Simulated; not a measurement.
# Molecular dynamics, with input and output: H$_{2}$O (part 1 of 5)

- system: H$_{2}$O, SMILES O
- method: RKS PBE/def2-TZVP

It belongs to a series of runs on one base structure; here: dynamics from the start. Figures and captions count atoms from 1; the log counts them from 0 in places.

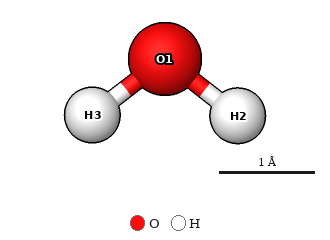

**Figure 1.** The structure as given in the input (ball-and-stick view, seen on its broad side; atoms are numbered from 1 in the order of the input). Bond lengths as drawn: H–O 0.97 Å.

**The input**
```yaml
crystal:
  periodic: [false, false, false]
  atoms:
    - { symbol: O, position_ang: [-0.309018, 0.204404, -0.143506] }
    - { symbol: H, position_ang: [0.471831, 0.550705, 0.318423] }
    - { symbol: H, position_ang: [-0.162813, -0.755109, -0.174917] }
basis:
  gaussian: { orbitals: def2-TZVP }
hamiltonian:
  xc: pbe
md:
  timestep: 0.25
  n_steps: 250
  ensemble: nve
  temperature: 700.0
  initial_velocities: maxwell_boltzmann
  seed: 314846
  masses: [{ species: H, mass: 10.0 }]
scf:
  lower_state_search: "off"
```

Hardware: 1 thread of Arm Neoverse V1, 24 GiB of memory available, shared host.

Launched with:
```bash
dft run input.yaml --threads 1 --pin off --max-ram 2048MiB --backend cpu --events-out ev --progress --plain --runs-dir out
```

**Log**
```
Engine: dft, aarch64-unknown-linux-gnu
Functional definition: PBE
  parameter kappa = 0.804
  parameter beta = 0.06672455060314922
  exchange = pbe_x(kappa = kappa, mu = beta*pi^2/3)
  correlation = pbe_c(beta = beta)
these checks for a lower state are left out or cut short: stability, starts, cluster_reference, orbital_swaps, neighbouring_geometries, increment
239 factors; their error is unknown
mean field evaluation 1: about -2072.8948 eV, gradient 5.9e1 eV
mean field evaluation 2: about -2054.9367 eV, gradient 1.1e2 eV
mean field evaluation 4: about -2078.3210 eV, gradient 6.4e-1 eV
mean field evaluation 8: about -2078.3176 eV, gradient 2.7e-1 eV
mean field evaluation 16: about -2078.3176 eV, gradient 6.4e-6 eV
mean field -2078.31763720 eV, -76.3767644326 hartree, gradient 6.4e-6 eV, S^2 0.000000; 0 other end points of the search recorded, 0 dependent functions left out
the calculation of the forces begins
reference -2078.31765758 eV, -76.3767651818 hartree; 5, 5 occupied and 38, 38 virtual orbitals, 239 factors
md step     0: t =     0.00 fs  T =   700.0 K  F+E_penalty+E_count = -2078.31763720 eV  E_kin = 0.090482 eV  conserved = -2078.22715520 eV  (13 SCF iters)
these checks for a lower state are left out or cut short: stability, starts, cluster_reference, orbital_swaps, neighbouring_geometries, increment
239 factors; their error is unknown
mean field -2078.31733968 eV, -76.3767534992 hartree, gradient 8.7e-7 eV, S^2 0.000000; 0 other end points of the search recorded, 0 dependent functions left out
the calculation of the forces begins
reference -2078.31736001 eV, -76.3767542463 hartree; 5, 5 occupied and 38, 38 virtual orbitals, 239 factors
md step     1: t =     0.25 fs  T =   697.7 K  F+E_penalty+E_count = -2078.31733968 eV  E_kin = 0.090184 eV  conserved = -2078.22715574 eV  (19 SCF iters)
[... from here on the SCF iterations and repeated set-up lines of each step are left out, up to the last step ...]
md step     2: t =     0.50 fs  T =   690.6 K  F+E_penalty+E_count = -2078.31642632 eV  E_kin = 0.089271 eV  conserved = -2078.22715560 eV  (19 SCF iters)
md step     3: t =     0.75 fs  T =   678.8 K  F+E_penalty+E_count = -2078.31490278 eV  E_kin = 0.087748 eV  conserved = -2078.22715474 eV  (19 SCF iters)
md step     4: t =     1.00 fs  T =   662.5 K  F+E_penalty+E_count = -2078.31278614 eV  E_kin = 0.085633 eV  conserved = -2078.22715314 eV  (19 SCF iters)
md step     5: t =     1.25 fs  T =   641.8 K  F+E_penalty+E_count = -2078.31010524 eV  E_kin = 0.082954 eV  conserved = -2078.22715079 eV  (19 SCF iters)
md step     6: t =     1.50 fs  T =   617.0 K  F+E_penalty+E_count = -2078.30690070 eV  E_kin = 0.079753 eV  conserved = -2078.22714771 eV  (19 SCF iters)
md step     7: t =     1.75 fs  T =   588.6 K  F+E_penalty+E_count = -2078.30322463 eV  E_kin = 0.076081 eV  conserved = -2078.22714392 eV  (19 SCF iters)
md step     8: t =     2.00 fs  T =   557.0 K  F+E_penalty+E_count = -2078.29914009 eV  E_kin = 0.072001 eV  conserved = -2078.22713949 eV  (19 SCF iters)
md step     9: t =     2.25 fs  T =   522.9 K  F+E_penalty+E_count = -2078.29472010 eV  E_kin = 0.067586 eV  conserved = -2078.22713450 eV  (19 SCF iters)
md step    10: t =     2.50 fs  T =   486.8 K  F+E_penalty+E_count = -2078.29004642 eV  E_kin = 0.062917 eV  conserved = -2078.22712903 eV  (19 SCF iters)
md step    11: t =     2.75 fs  T =   449.4 K  F+E_penalty+E_count = -2078.28520791 eV  E_kin = 0.058085 eV  conserved = -2078.22712323 eV  (19 SCF iters)
md step    12: t =     3.00 fs  T =   411.4 K  F+E_penalty+E_count = -2078.28029865 eV  E_kin = 0.053181 eV  conserved = -2078.22711721 eV  (20 SCF iters)
md step    13: t =     3.25 fs  T =   373.7 K  F+E_penalty+E_count = -2078.27541567 eV  E_kin = 0.048305 eV  conserved = -2078.22711113 eV  (20 SCF iters)
md step    14: t =     3.50 fs  T =   336.9 K  F+E_penalty+E_count = -2078.27065666 eV  E_kin = 0.043551 eV  conserved = -2078.22710517 eV  (20 SCF iters)
md step    15: t =     3.75 fs  T =   301.9 K  F+E_penalty+E_count = -2078.26611731 eV  E_kin = 0.039018 eV  conserved = -2078.22709947 eV  (20 SCF iters)
md step    16: t =     4.00 fs  T =   269.2 K  F+E_penalty+E_count = -2078.26188884 eV  E_kin = 0.034795 eV  conserved = -2078.22709420 eV  (20 SCF iters)
md step    17: t =     4.25 fs  T =   239.6 K  F+E_penalty+E_count = -2078.25805535 eV  E_kin = 0.030966 eV  conserved = -2078.22708952 eV  (20 SCF iters)
md step    18: t =     4.50 fs  T =   213.6 K  F+E_penalty+E_count = -2078.25469146 eV  E_kin = 0.027606 eV  conserved = -2078.22708557 eV  (20 SCF iters)
md step    19: t =     4.75 fs  T =   191.7 K  F+E_penalty+E_count = -2078.25186018 eV  E_kin = 0.024778 eV  conserved = -2078.22708246 eV  (19 SCF iters)
md step    20: t =     5.00 fs  T =   174.3 K  F+E_penalty+E_count = -2078.24961101 eV  E_kin = 0.022531 eV  conserved = -2078.22708028 eV  (19 SCF iters)
md step    21: t =     5.25 fs  T =   161.7 K  F+E_penalty+E_count = -2078.24797861 eV  E_kin = 0.020900 eV  conserved = -2078.22707910 eV  (19 SCF iters)
md step    22: t =     5.50 fs  T =   154.0 K  F+E_penalty+E_count = -2078.24698179 eV  E_kin = 0.019903 eV  conserved = -2078.22707893 eV  (20 SCF iters)
md step    23: t =     5.75 fs  T =   151.2 K  F+E_penalty+E_count = -2078.24662317 eV  E_kin = 0.019543 eV  conserved = -2078.22707978 eV  (20 SCF iters)
md step    24: t =     6.00 fs  T =   153.2 K  F+E_penalty+E_count = -2078.24688927 eV  E_kin = 0.019808 eV  conserved = -2078.22708159 eV  (19 SCF iters)
md step    25: t =     6.25 fs  T =   159.9 K  F+E_penalty+E_count = -2078.24775117 eV  E_kin = 0.020667 eV  conserved = -2078.22708430 eV  (19 SCF iters)
md step    26: t =     6.50 fs  T =   170.8 K  F+E_penalty+E_count = -2078.24916565 eV  E_kin = 0.022078 eV  conserved = -2078.22708780 eV  (19 SCF iters)
md step    27: t =     6.75 fs  T =   185.6 K  F+E_penalty+E_count = -2078.25107680 eV  E_kin = 0.023985 eV  conserved = -2078.22709197 eV  (20 SCF iters)
md step    28: t =     7.00 fs  T =   203.6 K  F+E_penalty+E_count = -2078.25341794 eV  E_kin = 0.026321 eV  conserved = -2078.22709666 eV  (20 SCF iters)
md step    29: t =     7.25 fs  T =   224.4 K  F+E_penalty+E_count = -2078.25611386 eV  E_kin = 0.029012 eV  conserved = -2078.22710172 eV  (20 SCF iters)
md step    30: t =     7.50 fs  T =   247.4 K  F+E_penalty+E_count = -2078.25908321 eV  E_kin = 0.031976 eV  conserved = -2078.22710700 eV  (20 SCF iters)
md step    31: t =     7.75 fs  T =   271.8 K  F+E_penalty+E_count = -2078.26224098 eV  E_kin = 0.035129 eV  conserved = -2078.22711233 eV  (20 SCF iters)
md step    32: t =     8.00 fs  T =   296.9 K  F+E_penalty+E_count = -2078.26550093 eV  E_kin = 0.038383 eV  conserved = -2078.22711757 eV  (20 SCF iters)
md step    33: t =     8.25 fs  T =   322.3 K  F+E_penalty+E_count = -2078.26877797 eV  E_kin = 0.041655 eV  conserved = -2078.22712259 eV  (20 SCF iters)
md step    34: t =     8.50 fs  T =   347.1 K  F+E_penalty+E_count = -2078.27199026 eV  E_kin = 0.044863 eV  conserved = -2078.22712725 eV  (20 SCF iters)
md step    35: t =     8.75 fs  T =   370.8 K  F+E_penalty+E_count = -2078.27506115 eV  E_kin = 0.047930 eV  conserved = -2078.22713147 eV  (20 SCF iters)
md step    36: t =     9.00 fs  T =   392.9 K  F+E_penalty+E_count = -2078.27792079 eV  E_kin = 0.050786 eV  conserved = -2078.22713517 eV  (20 SCF iters)
md step    37: t =     9.25 fs  T =   412.9 K  F+E_penalty+E_count = -2078.28050742 eV  E_kin = 0.053369 eV  conserved = -2078.22713827 eV  (20 SCF iters)
md step    38: t =     9.50 fs  T =   430.4 K  F+E_penalty+E_count = -2078.28276831 eV  E_kin = 0.055628 eV  conserved = -2078.22714076 eV  (20 SCF iters)
md step    39: t =     9.75 fs  T =   445.0 K  F+E_penalty+E_count = -2078.28466041 eV  E_kin = 0.057518 eV  conserved = -2078.22714261 eV  (20 SCF iters)
md step    40: t =    10.00 fs  T =   456.5 K  F+E_penalty+E_count = -2078.28615064 eV  E_kin = 0.059007 eV  conserved = -2078.22714383 eV  (20 SCF iters)
md step    41: t =    10.25 fs  T =   464.7 K  F+E_penalty+E_count = -2078.28721598 eV  E_kin = 0.060072 eV  conserved = -2078.22714442 eV  (20 SCF iters)
md step    42: t =    10.50 fs  T =   469.6 K  F+E_penalty+E_count = -2078.28784316 eV  E_kin = 0.060699 eV  conserved = -2078.22714443 eV  (20 SCF iters)
md step    43: t =    10.75 fs  T =   471.0 K  F+E_penalty+E_count = -2078.28802830 eV  E_kin = 0.060884 eV  conserved = -2078.22714390 eV  (20 SCF iters)
md step    44: t =    11.00 fs  T =   469.1 K  F+E_penalty+E_count = -2078.28777625 eV  E_kin = 0.060633 eV  conserved = -2078.22714286 eV  (20 SCF iters)
md step    45: t =    11.25 fs  T =   463.9 K  F+E_penalty+E_count = -2078.28709984 eV  E_kin = 0.059958 eV  conserved = -2078.22714138 eV  (20 SCF iters)
md step    46: t =    11.50 fs  T =   455.5 K  F+E_penalty+E_count = -2078.28601911 eV  E_kin = 0.058880 eV  conserved = -2078.22713951 eV  (20 SCF iters)
md step    47: t =    11.75 fs  T =   444.2 K  F+E_penalty+E_count = -2078.28456038 eV  E_kin = 0.057423 eV  conserved = -2078.22713734 eV  (20 SCF iters)
md step    48: t =    12.00 fs  T =   430.3 K  F+E_penalty+E_count = -2078.28275524 eV  E_kin = 0.055620 eV  conserved = -2078.22713490 eV  (20 SCF iters)
md step    49: t =    12.25 fs  T =   414.0 K  F+E_penalty+E_count = -2078.28063977 eV  E_kin = 0.053508 eV  conserved = -2078.22713226 eV  (20 SCF iters)
md step    50: t =    12.50 fs  T =   395.5 K  F+E_penalty+E_count = -2078.27825354 eV  E_kin = 0.051124 eV  conserved = -2078.22712947 eV  (20 SCF iters)
md step    51: t =    12.75 fs  T =   375.3 K  F+E_penalty+E_count = -2078.27563880 eV  E_kin = 0.048512 eV  conserved = -2078.22712658 eV  (20 SCF iters)
md step    52: t =    13.00 fs  T =   353.7 K  F+E_penalty+E_count = -2078.27283967 eV  E_kin = 0.045716 eV  conserved = -2078.22712364 eV  (20 SCF iters)
md step    53: t =    13.25 fs  T =   331.0 K  F+E_penalty+E_count = -2078.26990137 eV  E_kin = 0.042781 eV  conserved = -2078.22712068 eV  (20 SCF iters)
md step    54: t =    13.50 fs  T =   307.5 K  F+E_penalty+E_count = -2078.26686955 eV  E_kin = 0.039752 eV  conserved = -2078.22711775 eV  (20 SCF iters)
md step    55: t =    13.75 fs  T =   283.7 K  F+E_penalty+E_count = -2078.26378971 eV  E_kin = 0.036675 eV  conserved = -2078.22711488 eV  (20 SCF iters)
md step    56: t =    14.00 fs  T =   259.9 K  F+E_penalty+E_count = -2078.26070660 eV  E_kin = 0.033595 eV  conserved = -2078.22711210 eV  (20 SCF iters)
md step    57: t =    14.25 fs  T =   236.4 K  F+E_penalty+E_count = -2078.25766376 eV  E_kin = 0.030554 eV  conserved = -2078.22710943 eV  (20 SCF iters)
md step    58: t =    14.50 fs  T =   213.5 K  F+E_penalty+E_count = -2078.25470312 eV  E_kin = 0.027596 eV  conserved = -2078.22710689 eV  (20 SCF iters)
md step    59: t =    14.75 fs  T =   191.6 K  F+E_penalty+E_count = -2078.25186457 eV  E_kin = 0.024760 eV  conserved = -2078.22710449 eV  (20 SCF iters)
md step    60: t =    15.00 fs  T =   170.8 K  F+E_penalty+E_count = -2078.24918573 eV  E_kin = 0.022083 eV  conserved = -2078.22710228 eV  (20 SCF iters)
md step    61: t =    15.25 fs  T =   151.6 K  F+E_penalty+E_count = -2078.24670155 eV  E_kin = 0.019601 eV  conserved = -2078.22710025 eV  (20 SCF iters)
md step    62: t =    15.50 fs  T =   134.2 K  F+E_penalty+E_count = -2078.24444417 eV  E_kin = 0.017346 eV  conserved = -2078.22709842 eV  (20 SCF iters)
md step    63: t =    15.75 fs  T =   118.7 K  F+E_penalty+E_count = -2078.24244262 eV  E_kin = 0.015346 eV  conserved = -2078.22709678 eV  (20 SCF iters)
md step    64: t =    16.00 fs  T =   105.4 K  F+E_penalty+E_count = -2078.24072276 eV  E_kin = 0.013627 eV  conserved = -2078.22709537 eV  (20 SCF iters)
md step    65: t =    16.25 fs  T =    94.5 K  F+E_penalty+E_count = -2078.23930698 eV  E_kin = 0.012213 eV  conserved = -2078.22709418 eV  (20 SCF iters)
md step    66: t =    16.50 fs  T =    86.0 K  F+E_penalty+E_count = -2078.23821415 eV  E_kin = 0.011121 eV  conserved = -2078.22709322 eV  (20 SCF iters)
md step    67: t =    16.75 fs  T =    80.2 K  F+E_penalty+E_count = -2078.23745946 eV  E_kin = 0.010367 eV  conserved = -2078.22709250 eV  (20 SCF iters)
md step    68: t =    17.00 fs  T =    77.1 K  F+E_penalty+E_count = -2078.23705437 eV  E_kin = 0.009962 eV  conserved = -2078.22709202 eV  (21 SCF iters)
md step    69: t =    17.25 fs  T =    76.7 K  F+E_penalty+E_count = -2078.23700644 eV  E_kin = 0.009915 eV  conserved = -2078.22709178 eV  (21 SCF iters)
md step    70: t =    17.50 fs  T =    79.1 K  F+E_penalty+E_count = -2078.23731937 eV  E_kin = 0.010228 eV  conserved = -2078.22709179 eV  (21 SCF iters)
md step    71: t =    17.75 fs  T =    84.3 K  F+E_penalty+E_count = -2078.23799286 eV  E_kin = 0.010901 eV  conserved = -2078.22709205 eV  (21 SCF iters)
md step    72: t =    18.00 fs  T =    92.3 K  F+E_penalty+E_count = -2078.23902264 eV  E_kin = 0.011930 eV  conserved = -2078.22709256 eV  (21 SCF iters)
md step    73: t =    18.25 fs  T =   102.9 K  F+E_penalty+E_count = -2078.24040045 eV  E_kin = 0.013307 eV  conserved = -2078.22709333 eV  (21 SCF iters)
md step    74: t =    18.50 fs  T =   116.2 K  F+E_penalty+E_count = -2078.24211404 eV  E_kin = 0.015020 eV  conserved = -2078.22709434 eV  (20 SCF iters)
md step    75: t =    18.75 fs  T =   131.9 K  F+E_penalty+E_count = -2078.24414727 eV  E_kin = 0.017052 eV  conserved = -2078.22709559 eV  (20 SCF iters)
md step    76: t =    19.00 fs  T =   150.0 K  F+E_penalty+E_count = -2078.24648017 eV  E_kin = 0.019383 eV  conserved = -2078.22709707 eV  (20 SCF iters)
md step    77: t =    19.25 fs  T =   170.1 K  F+E_penalty+E_count = -2078.24908905 eV  E_kin = 0.021990 eV  conserved = -2078.22709879 eV  (20 SCF iters)
md step    78: t =    19.50 fs  T =   192.2 K  F+E_penalty+E_count = -2078.25194667 eV  E_kin = 0.024846 eV  conserved = -2078.22710072 eV  (20 SCF iters)
md step    79: t =    19.75 fs  T =   216.0 K  F+E_penalty+E_count = -2078.25502245 eV  E_kin = 0.027920 eV  conserved = -2078.22710285 eV  (20 SCF iters)
md step    80: t =    20.00 fs  T =   241.2 K  F+E_penalty+E_count = -2078.25828273 eV  E_kin = 0.031178 eV  conserved = -2078.22710516 eV  (20 SCF iters)
md step    81: t =    20.25 fs  T =   267.5 K  F+E_penalty+E_count = -2078.26169104 eV  E_kin = 0.034583 eV  conserved = -2078.22710764 eV  (20 SCF iters)
md step    82: t =    20.50 fs  T =   294.7 K  F+E_penalty+E_count = -2078.26520849 eV  E_kin = 0.038098 eV  conserved = -2078.22711025 eV  (20 SCF iters)
md step    83: t =    20.75 fs  T =   322.5 K  F+E_penalty+E_count = -2078.26879416 eV  E_kin = 0.041681 eV  conserved = -2078.22711297 eV  (20 SCF iters)
md step    84: t =    21.00 fs  T =   350.4 K  F+E_penalty+E_count = -2078.27240556 eV  E_kin = 0.045290 eV  conserved = -2078.22711577 eV  (20 SCF iters)
md step    85: t =    21.25 fs  T =   378.2 K  F+E_penalty+E_count = -2078.27599916 eV  E_kin = 0.048881 eV  conserved = -2078.22711861 eV  (20 SCF iters)
md step    86: t =    21.50 fs  T =   405.5 K  F+E_penalty+E_count = -2078.27953096 eV  E_kin = 0.052410 eV  conserved = -2078.22712145 eV  (20 SCF iters)
md step    87: t =    21.75 fs  T =   431.9 K  F+E_penalty+E_count = -2078.28295706 eV  E_kin = 0.055833 eV  conserved = -2078.22712426 eV  (20 SCF iters)
md step    88: t =    22.00 fs  T =   457.3 K  F+E_penalty+E_count = -2078.28623440 eV  E_kin = 0.059107 eV  conserved = -2078.22712699 eV  (20 SCF iters)
md step    89: t =    22.25 fs  T =   481.1 K  F+E_penalty+E_count = -2078.28932139 eV  E_kin = 0.062192 eV  conserved = -2078.22712958 eV  (20 SCF iters)
md step    90: t =    22.50 fs  T =   503.2 K  F+E_penalty+E_count = -2078.29217861 eV  E_kin = 0.065047 eV  conserved = -2078.22713201 eV  (20 SCF iters)
md step    91: t =    22.75 fs  T =   523.3 K  F+E_penalty+E_count = -2078.29476961 eV  E_kin = 0.067635 eV  conserved = -2078.22713422 eV  (20 SCF iters)
md step    92: t =    23.00 fs  T =   541.0 K  F+E_penalty+E_count = -2078.29706158 eV  E_kin = 0.069925 eV  conserved = -2078.22713617 eV  (20 SCF iters)
md step    93: t =    23.25 fs  T =   556.2 K  F+E_penalty+E_count = -2078.29902600 eV  E_kin = 0.071888 eV  conserved = -2078.22713782 eV  (20 SCF iters)
md step    94: t =    23.50 fs  T =   568.6 K  F+E_penalty+E_count = -2078.30063939 eV  E_kin = 0.073500 eV  conserved = -2078.22713911 eV  (20 SCF iters)
md step    95: t =    23.75 fs  T =   578.2 K  F+E_penalty+E_count = -2078.30188385 eV  E_kin = 0.074744 eV  conserved = -2078.22714002 eV  (20 SCF iters)
md step    96: t =    24.00 fs  T =   584.9 K  F+E_penalty+E_count = -2078.30274760 eV  E_kin = 0.075607 eV  conserved = -2078.22714052 eV  (20 SCF iters)
md step    97: t =    24.25 fs  T =   588.6 K  F+E_penalty+E_count = -2078.30322535 eV  E_kin = 0.076085 eV  conserved = -2078.22714060 eV  (20 SCF iters)
md step    98: t =    24.50 fs  T =   589.3 K  F+E_penalty+E_count = -2078.30331861 eV  E_kin = 0.076178 eV  conserved = -2078.22714024 eV  (20 SCF iters)
md step    99: t =    24.75 fs  T =   587.2 K  F+E_penalty+E_count = -2078.30303579 eV  E_kin = 0.075896 eV  conserved = -2078.22713944 eV  (20 SCF iters)
md step   100: t =    25.00 fs  T =   582.2 K  F+E_penalty+E_count = -2078.30239221 eV  E_kin = 0.075254 eV  conserved = -2078.22713821 eV  (20 SCF iters)
md step   101: t =    25.25 fs  T =   574.6 K  F+E_penalty+E_count = -2078.30140988 eV  E_kin = 0.074273 eV  conserved = -2078.22713658 eV  (20 SCF iters)
md step   102: t =    25.50 fs  T =   564.6 K  F+E_penalty+E_count = -2078.30011712 eV  E_kin = 0.072983 eV  conserved = -2078.22713458 eV  (20 SCF iters)
md step   103: t =    25.75 fs  T =   552.5 K  F+E_penalty+E_count = -2078.29854797 eV  E_kin = 0.071416 eV  conserved = -2078.22713225 eV  (19 SCF iters)
md step   104: t =    26.00 fs  T =   538.5 K  F+E_penalty+E_count = -2078.29674155 eV  E_kin = 0.069612 eV  conserved = -2078.22712967 eV  (19 SCF iters)
md step   105: t =    26.25 fs  T =   523.1 K  F+E_penalty+E_count = -2078.29474099 eV  E_kin = 0.067614 eV  conserved = -2078.22712687 eV  (19 SCF iters)
md step   106: t =    26.50 fs  T =   506.5 K  F+E_penalty+E_count = -2078.29259261 eV  E_kin = 0.065469 eV  conserved = -2078.22712394 eV  (19 SCF iters)
md step   107: t =    26.75 fs  T =   489.1 K  F+E_penalty+E_count = -2078.29034466 eV  E_kin = 0.063224 eV  conserved = -2078.22712096 eV  (19 SCF iters)
md step   108: t =    27.00 fs  T =   471.4 K  F+E_penalty+E_count = -2078.28804608 eV  E_kin = 0.060928 eV  conserved = -2078.22711799 eV  (19 SCF iters)
md step   109: t =    27.25 fs  T =   453.6 K  F+E_penalty+E_count = -2078.28574542 eV  E_kin = 0.058630 eV  conserved = -2078.22711513 eV  (19 SCF iters)
md step   110: t =    27.50 fs  T =   436.2 K  F+E_penalty+E_count = -2078.28348946 eV  E_kin = 0.056377 eV  conserved = -2078.22711243 eV  (20 SCF iters)
md step   111: t =    27.75 fs  T =   419.4 K  F+E_penalty+E_count = -2078.28132219 eV  E_kin = 0.054212 eV  conserved = -2078.22710997 eV  (20 SCF iters)
md step   112: t =    28.00 fs  T =   403.7 K  F+E_penalty+E_count = -2078.27928366 eV  E_kin = 0.052176 eV  conserved = -2078.22710781 eV  (20 SCF iters)
md step   113: t =    28.25 fs  T =   389.2 K  F+E_penalty+E_count = -2078.27740915 eV  E_kin = 0.050303 eV  conserved = -2078.22710599 eV  (20 SCF iters)
md step   114: t =    28.50 fs  T =   376.2 K  F+E_penalty+E_count = -2078.27572840 eV  E_kin = 0.048624 eV  conserved = -2078.22710454 eV  (20 SCF iters)
md step   115: t =    28.75 fs  T =   364.9 K  F+E_penalty+E_count = -2078.27426513 eV  E_kin = 0.047162 eV  conserved = -2078.22710349 eV  (20 SCF iters)
md step   116: t =    29.00 fs  T =   355.4 K  F+E_penalty+E_count = -2078.27303672 eV  E_kin = 0.045934 eV  conserved = -2078.22710284 eV  (20 SCF iters)
md step   117: t =    29.25 fs  T =   347.8 K  F+E_penalty+E_count = -2078.27205412 eV  E_kin = 0.044952 eV  conserved = -2078.22710258 eV  (20 SCF iters)
md step   118: t =    29.50 fs  T =   342.1 K  F+E_penalty+E_count = -2078.27132199 eV  E_kin = 0.044219 eV  conserved = -2078.22710269 eV  (20 SCF iters)
md step   119: t =    29.75 fs  T =   338.4 K  F+E_penalty+E_count = -2078.27083901 eV  E_kin = 0.043736 eV  conserved = -2078.22710313 eV  (20 SCF iters)
md step   120: t =    30.00 fs  T =   336.5 K  F+E_penalty+E_count = -2078.27059838 eV  E_kin = 0.043495 eV  conserved = -2078.22710388 eV  (20 SCF iters)
md step   121: t =    30.25 fs  T =   336.4 K  F+E_penalty+E_count = -2078.27058841 eV  E_kin = 0.043484 eV  conserved = -2078.22710487 eV  (20 SCF iters)
md step   122: t =    30.50 fs  T =   338.0 K  F+E_penalty+E_count = -2078.27079322 eV  E_kin = 0.043687 eV  conserved = -2078.22710608 eV  (20 SCF iters)
md step   123: t =    30.75 fs  T =   341.1 K  F+E_penalty+E_count = -2078.27119351 eV  E_kin = 0.044086 eV  conserved = -2078.22710744 eV  (20 SCF iters)
md step   124: t =    31.00 fs  T =   345.5 K  F+E_penalty+E_count = -2078.27176726 eV  E_kin = 0.044658 eV  conserved = -2078.22710891 eV  (20 SCF iters)
```

Time and hardware: the PBE/def2-TZVP dynamics run behind this (3 atoms in its input) took 50 s of wall time on one thread of Arm Neoverse V1. The machine was shared with other jobs. The program was a development build.
